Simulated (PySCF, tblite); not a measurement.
# C₅H₁₀AsN: geometry, infrared bands and NMR shifts

Aim: predict the infrared bands and NMR shifts of C₅H₁₀AsN (`C/N=C/C1C[AsH]C1`).

Computed with tblite 0.8.0 and PySCF 2.14.0, with density-fitted response routines of our own, on a single molecule in the gas phase. Atoms count from 0, in the outputs and in this text.

## 1. The molecule as given

17 atoms, charge 0, multiplicity 1; geometry from: force field or distance geometry start.

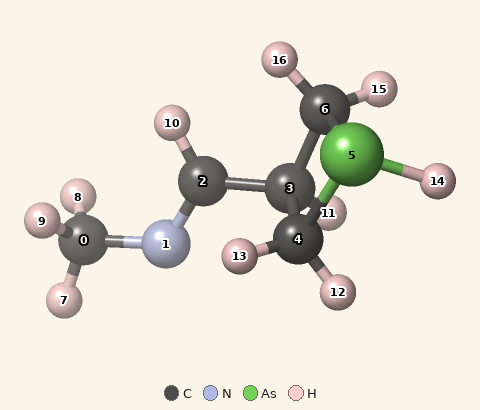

The starting geometry (carbon dark grey, nitrogen light blue, arsenic green, hydrogen pink), atoms numbered.

## 2. Optimising the geometry with GFN2-xTB

Job settings and geometry (Å):

```
{"job": {"kind": "relax", "xc": "GFN2-xTB", "basis": "xTB"}, "charge": 0, "multiplicity": 1}
C     -3.006300    -0.509200     0.054300
N     -1.656000    -0.487900    -0.424400
C     -0.757300     0.292000     0.091100
C      0.640000     0.282800    -0.456500
C      1.382900    -1.021800    -0.103100
As     2.869900    -0.151000     0.826700
C      1.590600     1.235200     0.277400
H     -3.584800    -1.255100    -0.515900
H     -3.475200     0.488500    -0.092200
H     -3.048900    -0.778500     1.136800
H     -1.042500     0.983500     0.882000
H      0.647000     0.466200    -1.541500
H      1.724500    -1.555200    -1.009600
H      0.828000    -1.686300     0.579200
H      3.684600     0.014700    -0.496500
H      2.051400     1.971000    -0.395300
H      1.145000     1.723200     1.177500
```

The run is started by

```console
OMP_NUM_THREADS=1 python probes_run.py task.json out
```

This one command runs all jobs of the session in turn.

The program printed:

```text
step      E/eV     max force
  0    -572.13792    2.985
  1    -572.23354    2.758
  2    -572.30186    0.456
  3    -572.32865    0.393
  4    -572.35254    0.460
  5    -572.36199    0.275
  6    -572.37388    0.309
  7    -572.37891    0.237
  8    -572.38232    0.102
  9    -572.38414    0.095
 10    -572.38607    0.137
 11    -572.38773    0.143
 12    -572.38925    0.105
 13    -572.39059    0.090
 14    -572.39167    0.086
 15    -572.39245    0.087
 16    -572.39313    0.081
 17    -572.39389    0.106
 18    -572.39475    0.096
 19    -572.39562    0.077
 20    -572.39650    0.083
 21    -572.39762    0.115
 22    -572.39930    0.134
 23    -572.40159    0.144
 24    -572.40410    0.146
 25    -572.40638    0.132
 26    -572.40823    0.122
 27    -572.41004    0.145
 28    -572.41216    0.136
 29    -572.41428    0.107
 30    -572.41637    0.102
 31    -572.41879    0.109
 32    -572.42169    0.148
 33    -572.42487    0.161
 34    -572.42779    0.141
 35    -572.43008    0.133
 36    -572.43177    0.136
 37    -572.43409    0.157
 38    -572.43719    0.127
 39    -572.44232    0.178
 40    -572.44613    0.200
 41    -572.45169    0.204
 42    -572.45779    0.218
 43    -572.46477    0.282
 44    -572.47253    0.263
 45    -572.48160    0.213
 46    -572.49091    0.204
 47    -572.49678    0.263
 48    -572.50334    0.284
 49    -572.50801    0.195
 50    -572.51257    0.182
 51    -572.51551    0.225
 52    -572.51834    0.140
 53    -572.52132    0.156
 54    -572.52420    0.142
 55    -572.52736    0.125
 56    -572.52971    0.093
 57    -572.53148    0.096
 58    -572.53336    0.114
 59    -572.53608    0.141
 60    -572.53973    0.175
 61    -572.54431    0.178
 62    -572.54969    0.186
 63    -572.55514    0.181
 64    -572.55996    0.152
 65    -572.56346    0.242
 66    -572.56734    0.161
 67    -572.57138    0.171
 68    -572.57504    0.133
 69    -572.57726    0.113
 70    -572.57903    0.119
 71    -572.58076    0.120
 72    -572.58264    0.096
 73    -572.58421    0.102
 74    -572.58536    0.082
 75    -572.58626    0.075
 76    -572.58710    0.062
 77    -572.58776    0.058
 78    -572.58812    0.049
 79    -572.58841    0.045
 80    -572.58875    0.052
 81    -572.58910    0.062
 82    -572.58940    0.064
 83    -572.58967    0.047
 84    -572.58994    0.041
 85    -572.59025    0.047
 86    -572.59059    0.067
 87    -572.59101    0.073
 88    -572.59152    0.057
 89    -572.59206    0.059
 90    -572.59252    0.047
 91    -572.59289    0.045
 92    -572.59320    0.038
 93    -572.59351    0.039
 94    -572.59377    0.033
 95    -572.59394    0.028
 96    -572.59404    0.026
 97    -572.59412    0.025
 98    -572.59419    0.024
 99    -572.59427    0.024
100    -572.59433    0.018
101    -572.59437    0.014
102    -572.59441    0.016
103    -572.59446    0.026
104    -572.59450    0.032
105    -572.59455    0.029
106    -572.59459    0.016
107    -572.59462    0.011
108    -572.59463    0.010
109    -572.59466    0.014
110    -572.59469    0.016
111    -572.59473    0.017
112    -572.59478    0.020
113    -572.59485    0.024
114    -572.59494    0.023
115    -572.59505    0.028
116    -572.59525    0.041
117    -572.59557    0.065
118    -572.59602    0.075
119    -572.59659    0.060
120    -572.59699    0.035
121    -572.59718    0.042
122    -572.59735    0.040
123    -572.59750    0.048
124    -572.59763    0.028
125    -572.59769    0.047
126    -572.59779    0.017
127    -572.59783    0.012
128    -572.59787    0.010
```

The steps of the relaxation: (not every step is listed)

| step | energy from step 0 (eV) | largest force (eV/Å) |
| --- | --- | --- |
| 0 | 0.0000 | 2.9853 |
| 1 | -0.0956 | 2.7582 |
| 2 | -0.1639 | 0.4558 |
| 3 | -0.1907 | 0.3927 |
| 4 | -0.2146 | 0.4597 |
| 5 | -0.2241 | 0.2750 |
| 6 | -0.2360 | 0.3095 |
| 7 | -0.2410 | 0.2374 |
| 8 | -0.2444 | 0.1017 |
| 19 | -0.2577 | 0.0773 |
| 30 | -0.2785 | 0.1021 |
| 41 | -0.3138 | 0.2035 |
| 52 | -0.3804 | 0.1397 |
| 63 | -0.4172 | 0.1812 |
| 74 | -0.4474 | 0.0820 |
| 85 | -0.4523 | 0.0468 |
| 96 | -0.4561 | 0.0256 |
| 107 | -0.4567 | 0.0114 |
| 118 | -0.4581 | 0.0747 |
| 123 | -0.4596 | 0.0479 |
| 124 | -0.4597 | 0.0281 |
| 125 | -0.4598 | 0.0474 |
| 126 | -0.4599 | 0.0167 |
| 127 | -0.4599 | 0.0121 |
| 128 | -0.4599 | 0.0099 |

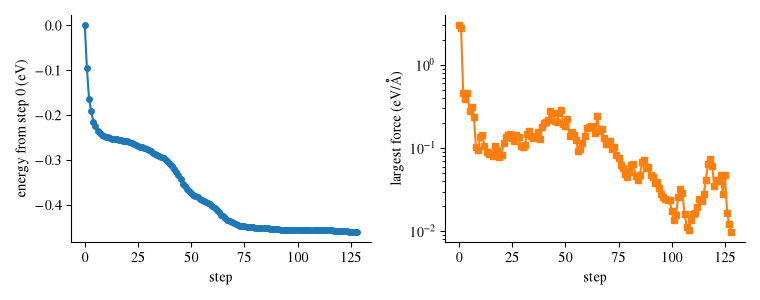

Energy and force, step by step.

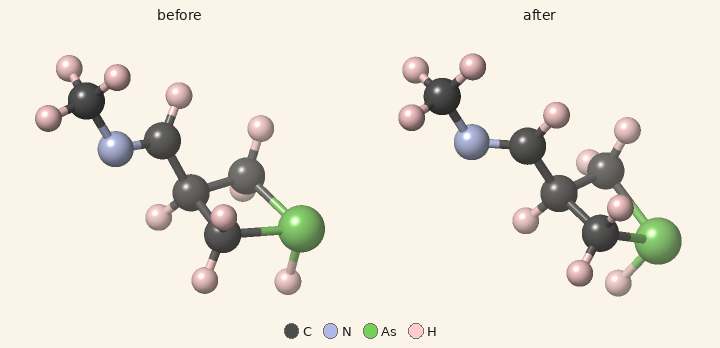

Before and after, at one scale.

Distances of close pairs at the start and the end, largest changes first:

| bond | before (Å) | after (Å) | change (Å) |
| --- | --- | --- | --- |
| As5–H14 | 1.563 | 1.512 | -0.050 |
| N1–C2 | 1.297 | 1.254 | -0.043 |
| C4–As5 | 1.958 | 1.993 | +0.035 |
| As5–C6 | 1.965 | 1.993 | +0.028 |
| C6–H16 | 1.117 | 1.093 | -0.024 |
| C0–H8 | 1.112 | 1.091 | -0.021 |
| C0–H9 | 1.116 | 1.100 | -0.017 |
| C2–H10 | 1.089 | 1.105 | +0.016 |

The end geometry stands in the next job.

## 3. Infrared spectrum with GFN2-xTB

Job settings and geometry (Å):

```
{"job": {"kind": "ir", "xc": "GFN2-xTB", "basis": "xTB"}, "charge": 0, "multiplicity": 1}
C     -3.033320    -0.174461    -0.163758
N     -1.689151    -0.066704    -0.632100
C     -0.726758    -0.047546     0.171278
C      0.678569     0.061349    -0.301466
C      1.605096    -1.074727     0.160623
As     3.155388     0.169129     0.304622
C      1.471638     1.234938     0.293982
H     -3.481764    -1.059335    -0.617760
H     -3.589000     0.695905    -0.515819
H     -3.116072    -0.240956     0.930741
H     -0.857065    -0.110542     1.266824
H      0.673023     0.123482    -1.392671
H      1.671098    -1.925993    -0.516127
H      1.318913    -1.433513     1.152268
H      3.327089     0.262108    -1.195191
H      1.428132     2.162247    -0.276100
H      1.157186     1.436649     1.320745
```

The program printed:

```text
mode    cm-1     km/mol
  1      45.7      1.31
  2      81.9      1.15
  3     151.7      1.03
  4     208.6     14.79
  5     235.0      5.87
  6     284.4      4.66
  7     390.0      1.18
  8     458.2      1.42
  9     525.2     10.37
 10     572.4     28.42
 11     613.4     10.44
 12     634.2     36.74
 13     720.8     20.04
 14     819.5     28.26
 15     861.6     53.41
 16     910.0      0.31
 17     930.3     17.90
 18    1002.9      3.51
 19    1027.5     10.58
 20    1071.0      0.11
 21    1087.4      0.03
 22    1107.0     15.86
 23    1124.6      8.10
 24    1142.0      5.22
 25    1152.7      3.66
 26    1192.5     18.34
 27    1266.0      0.02
 28    1273.4      4.67
 29    1353.4     17.06
 30    1391.9      3.53
 31    1440.1      0.09
 32    1445.5      0.56
 33    1460.9      1.98
 34    1475.5     14.66
 35    1760.3     56.28
 36    1870.0    770.98
 37    2771.2    120.89
 38    2873.2     96.28
 39    2941.6      4.33
 40    2945.5     54.07
 41    2957.3     64.35
 42    2975.4     66.56
 43    2977.1     31.98
 44    2982.4     25.43
 45    2998.7     31.83
```

The strongest bands and the atoms that carry them (share of the mass-weighted mode):

| cm⁻¹ | km/mol | atoms |
| --- | --- | --- |
| 862 | 53.4 | H14 24 %, C4 16 %, C6 16 %, H12 12 % |
| 1760 | 56.3 | C2 53 %, N1 44 % |
| 1870 | 771.0 | H14 99 % |
| 2771 | 120.9 | H10 93 % |
| 2873 | 96.3 | H9 93 % |
| 2946 | 54.1 | H16 48 %, H13 32 %, H11 11 % |
| 2957 | 64.3 | H11 70 % |
| 2975 | 66.6 | H12 66 %, H15 24 % |

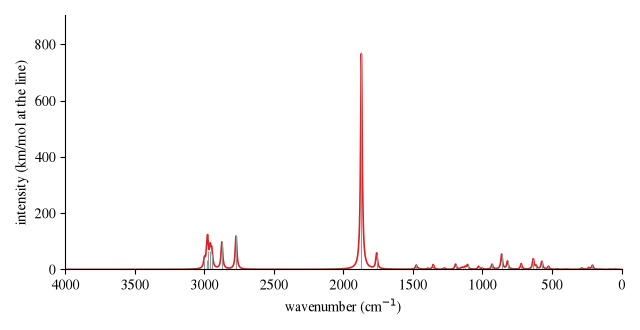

The infrared spectrum from these modes, unscaled. Lines are broadened to a width of 14 cm⁻¹ (Lorentzian).

## 4. NMR shieldings: PBE0/pcSseg-1

Same as in step 3 but for these lines:

```diff
@@ -1,2 +1,2 @@
-{"job": {"kind": "ir", "xc": "GFN2-xTB", "basis": "xTB"}, "charge": 0, "multiplicity": 1}
+{"job": {"kind": "nmr", "xc": "PBE0", "basis": "pcSseg-1"}, "charge": 0, "multiplicity": 1}
 C     -3.033320    -0.174461    -0.163758
```

With the program's defaults for keys left out, this is: GIAO PBE0/pcSseg-1 NMR shielding, non-relativistic, gas phase.

The program printed:

```text
coarse grid: 63072 points
cycle   1  E = -2486.2332241635  dE = -1.012e-02  |g| = 7.710e-01  |ddm| = 3.800e+00
cycle   2  E = -2486.1984622087  dE =  3.476e-02  |g| = 7.381e-01  |ddm| = 1.029e+00
cycle   3  E = -2486.2780901510  dE = -7.963e-02  |g| = 2.043e-01  |ddm| = 7.491e-01
cycle   4  E = -2486.2868506453  dE = -8.760e-03  |g| = 6.631e-02  |ddm| = 1.858e-01
cycle   5  E = -2486.2875597484  dE = -7.091e-04  |g| = 1.973e-02  |ddm| = 6.205e-02
cycle   6  E = -2486.2876653702  dE = -1.056e-04  |g| = 3.707e-03  |ddm| = 2.208e-02
cycle   7  E = -2486.2876683090  dE = -2.939e-06  |g| = 9.032e-04  |ddm| = 4.295e-03
final grid: 133832 points
cycle   8  E = -2486.2876649138  dE = -3.673e-08  |g| = 1.092e-03  |ddm| = 3.427e-03
cycle   9  E = -2486.2876648117  dE =  1.021e-07  |g| = 1.399e-03  |ddm| = 2.832e-03
cycle  10  E = -2486.2876651791  dE = -3.673e-07  |g| = 1.724e-04  |ddm| = 1.401e-03
cycle  11  E = -2486.2876651856  dE = -6.581e-09  |g| = 5.382e-05  |ddm| = 1.769e-04
cycle  12  E = -2486.2876651863  dE = -6.303e-10  |g| = 4.463e-06  |ddm| = 4.752e-05
converged SCF energy = -2486.2876651863

GIAO shielding tensors (ppm)
atom      isotropic    diamagn.    paramagn.     s11        s22        s33       span
  0 C      136.616     246.325    -109.709    109.069    121.731    179.049     69.980
  1 N     -103.397     326.877    -430.274   -464.625    -93.744    248.177    712.802
  2 C       16.827     255.167    -238.340    -76.667     46.828     80.319    156.986
  3 C      133.399     243.862    -110.463    108.367    127.141    164.690     56.323
  4 C      166.585     248.405     -81.820    146.973    170.754    182.030     35.057
  5 As    1465.772    2875.914   -1410.141   1195.685   1577.354   1624.278    428.593
  6 C      166.544     248.465     -81.920    146.926    170.883    181.822     34.896
  7 H       27.860      27.944      -0.084     24.881     26.486     32.214      7.333
  8 H       27.871      27.940      -0.069     24.912     26.471     32.231      7.319
  9 H       28.825      29.183      -0.358     26.589     27.553     32.333      5.743
 10 H       24.184      32.849      -8.665     22.088     24.398     26.066      3.978
 11 H       27.756      32.771      -5.014     25.249     26.159     31.861      6.612
 12 H       29.908      30.255      -0.348     26.000     26.463     37.260     11.261
 13 H       29.876      30.356      -0.481     26.969     28.094     34.565      7.596
 14 H       27.108      30.014      -2.906     22.472     23.482     35.370     12.898
 15 H       29.921      30.241      -0.320     26.013     26.472     37.278     11.265
 16 H       29.870      30.376      -0.506     26.967     28.080     34.563      7.596
```

Run time: 35 s. Hardware: 1 thread of Arm Neoverse V1, shared host; peak memory 0.79 GiB.

The references, computed at this level on geometries of the same kind, shield at (ppm): 1H TMS 31.72, 13C TMS 186.9, 15N NH3 267.7, 75As AsH3 1989. Their shielding less the atom's gives the shift. The references are single molecules in the gas phase, so shifts against H2O, NH3, PH3, H3PO4 or CFCl3 are not on the usual liquid scales and can be off by tens of ppm. Shifts against hydride references such as AlH4− lie on their own scale. Atoms listed in one row are averaged.

| atoms | environment | σ (ppm) | δ (ppm) |
| --- | --- | --- | --- |
| C2 | C=N carbon | 16.8 | 170.1 |
| C3 | sp3 CH in a ring | 133.4 | 53.5 |
| C0 | methyl carbon bonded to N | 136.6 | 50.3 |
| C4, C6 | sp3 CH2 bonded to As | 166.6 | 20.4 |
| H10 | hydrogen on a C=N carbon | 24.18 | 7.53 |
| H14 | hydrogen on an arsenic bonded to 2 C, in a 4-membered ring | 27.11 | 4.61 |
| H11 | hydrogen on an sp3 CH in a ring | 27.76 | 3.96 |
| H7, H8, H9 | hydrogen on a methyl carbon bonded to N | 28.19 | 3.53 |
| H13, H16 | hydrogen on an sp3 CH2 bonded to As | 29.87 | 1.84 |
| H12, H15 | hydrogen on an sp3 CH2 bonded to As | 29.91 | 1.80 |
| N1 | imine nitrogen | -103.4 | 371.1 |
| As5 | arsenic bonded to 2 C, H, in a 4-membered ring | 1466 | 523 |

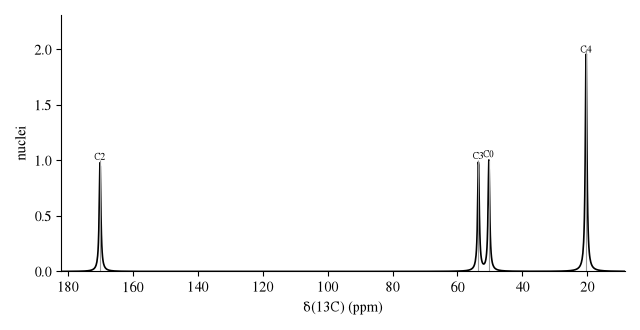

13C lines at the computed shifts, without couplings. Lines are broadened to a width of 0.60 ppm (Lorentzian).

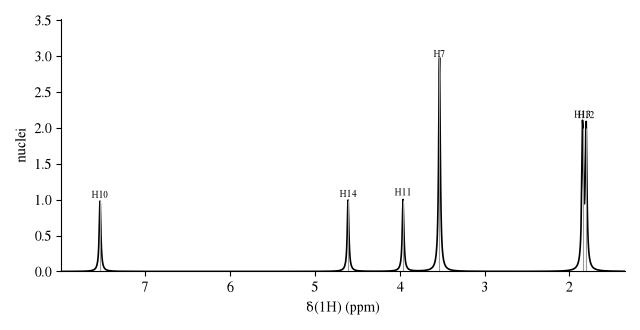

1H lines at the computed shifts, without couplings. Lines are broadened to a width of 0.02 ppm (Lorentzian).

Charges from the same density, by scheme (e):

| atoms | Mulliken | IAO | Hirshfeld | ESP fit |
| --- | --- | --- | --- | --- |
| C0 | -0.10 | -0.30 | -0.07 | -0.16 |
| N1 | -0.41 | -0.26 | -0.15 | -0.42 |
| C2 | 0.15 | 0.03 | 0.04 | 0.19 |
| C3 | -0.30 | -0.12 | -0.04 | -0.10 |
| C4, C6 | -0.26 | -0.43 | -0.12 | 0.14 |
| As5 | 0.05 | 0.33 | 0.16 | -0.24 |

ESP fit charges:

C0 -0.16; N1 -0.42; C2 0.19; C3 -0.10; C4 0.14; As5 -0.24; C6 0.15; H7 0.12; H8 0.12; H9 0.06; H10 0.06; H11 0.02; H12 0.00; H13 0.00; H14 0.07; H15 0.00; H16 -0.01

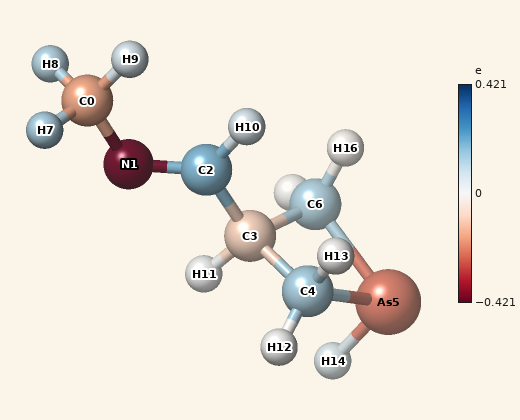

ESP fit charges, as colours on the atoms.

Mayer bond orders: C0–N1 0.99, N1–C2 1.94, C2–C3 0.95, C3–C4 0.95, C4–As5 1.01, As5–C6 1.01, C6–C3 0.95.

Ring of atoms C3, C4, As5, C6: NICS(0) 0.5, NICS(1) -0.9, NICS(1)zz 8.0 ppm (means of both faces).

## 5. Results

| quantity | value |
| --- | --- |
| strongest single infrared mode (GFN2-xTB) | 1870 cm⁻¹, 771 km/mol |
| zero-point energy (GFN2-xTB) | 85.1 kcal/mol |
| 13C shifts against TMS (PBE0/pcSseg-1, means over atoms taken as alike) | 170.1, 53.5, 50.3, 20.4 ppm |
| 1H shifts against TMS (PBE0/pcSseg-1, means over atoms taken as alike) | 7.53, 4.61, 3.96, 3.53, 1.84, 1.80 ppm |
| 15N shifts against NH3 (PBE0/pcSseg-1) | 371.1 ppm |
| 75As shifts against AsH3 (PBE0/pcSseg-1) | 523 ppm |

**Reading.** Over 128 steps the energy fell by 0.460 eV; of the close pairs, As5–H14 changed most, 1.563 to 1.512 Å. No mode is imaginary among the 45: a minimum at this level. The strongest single mode, at 1870 cm⁻¹, moves mainly H14. GFN2-xTB is a fitted tight-binding method: band positions and strengths are rough. Its intensities can rank the bands wrongly. At PBE0/pcSseg-1: The widest tensor belongs to N1: span 713 ppm, with a paramagnetic part of -430 ppm. Spin-orbit coupling is left out, which matters for shieldings and couplings at and beside the heavy atoms.
